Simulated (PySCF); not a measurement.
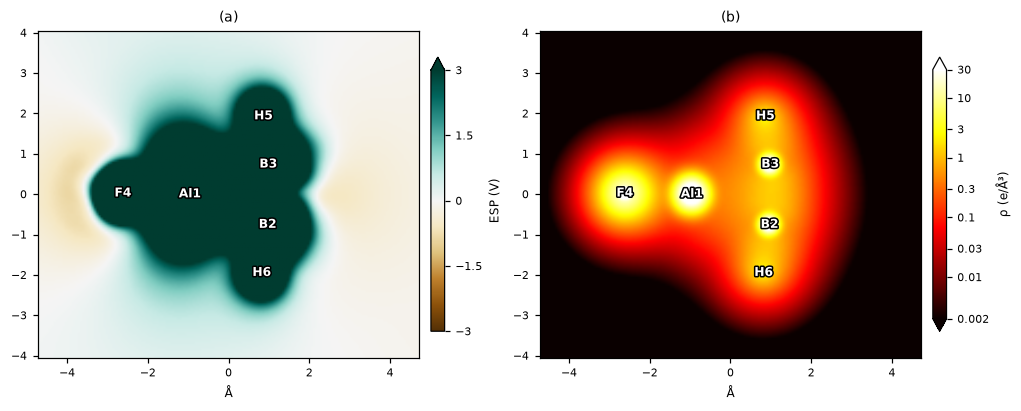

Figure. AlB₂FH₂ (SMILES [F][Al]1[BH][BH]1). (a) electrostatic potential; (b) electron density on the molecular plane.

Geometry: PBE0-D3(BJ)/def2-SVP.

Level of theory: Gaussian-basis quantum chemistry of an isolated molecule with PySCF, energy and nuclear gradient, functional PBE0 (PySCF).

```xyz
6

Al   -0.3349   -0.1451    0.0421
B    -0.1775    1.1566    1.6524
B     0.4365    1.7460    0.4241
F    -0.7330   -1.5105   -0.8060
H     0.8936    2.1100   -0.6242
H    -0.6979    0.5756    2.5645
```

Question: Read the bonding off the picture.

Answer:
- Atoms in the plane: Al, B, F and H.
- B–B (1.49 Å): the density is about 1.3 e/Å³ at the midpoint.
- Al–F (1.66 Å): ρ is about 0.91 e/Å³ halfway.
- Al–B (2.08 Å): ρ is about 0.47 e/Å³ halfway.
- B–H (1.20 Å): ρ at the midpoint is about 1.2 e/Å³.
- Outside the dense part of the molecule the potential is most negative (−0.9 V) near F4.

Timing: the PySCF run behind this (6 atoms in its input) took 15 s (wall time) on 2 threads of Intel Xeon Platinum 8488C (Sapphire Rapids). The host was shared with other jobs.
